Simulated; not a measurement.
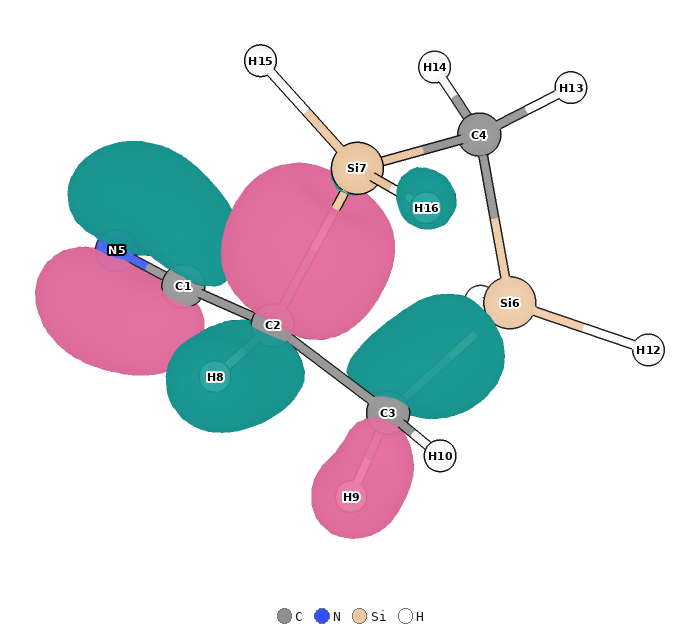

*C₄H₉NSi₂ (SMILES N#C[C@H]1C[SiH2]C[SiH2]1). The HOMO at ±0.15 Å⁻³ᐟ² (teal and pink are the two phases), seen at a tilt.*

Geometry: r2SCAN-D4/def2-SVP.

Level of theory: isolated molecule in a Gaussian basis; Kohn-Sham density functional theory, functional PBE0.

```xyz
16

C    -1.9938    1.1496    1.5617
C    -0.8047    0.3187    1.6343
C    -0.5888   -0.4974    0.3271
C     0.8449    2.0734   -0.0288
N    -2.9146    1.8572    1.4617
Si    0.0280    0.6876   -1.0447
Si    0.7366    1.4781    1.7544
H    -0.8866   -0.3377    2.5194
H    -1.4984   -1.0525    0.0433
H     0.1961   -1.2510    0.5161
H    -1.1003    1.2055   -1.8724
H     1.0021   -0.0108   -1.9367
H     1.8796    2.2809   -0.3456
H     0.2708    3.0091   -0.1429
H     0.5609    2.5399    2.7856
H     1.9024    0.6106    2.1073
```

Describe this orbital and give its energy.

Answer. By Hirshfeld shares it lies mainly on N5 (about 25 %), C2 (about 20 %), Si7 (about 15 %), C1 (about 10 %) and C3 (about 10 %). Its energy is −8.41 eV.

Time and hardware: the run behind this (16 atoms in its input) took 16 s on 2 threads of Intel Xeon at 2.7 GHz. The command was `dft run input.yaml --threads 2 --pin off --max-ram 5220MiB --events-out events.jsonl --progress --plain --runs-dir runs`. The host was shared, and the program was a development build.
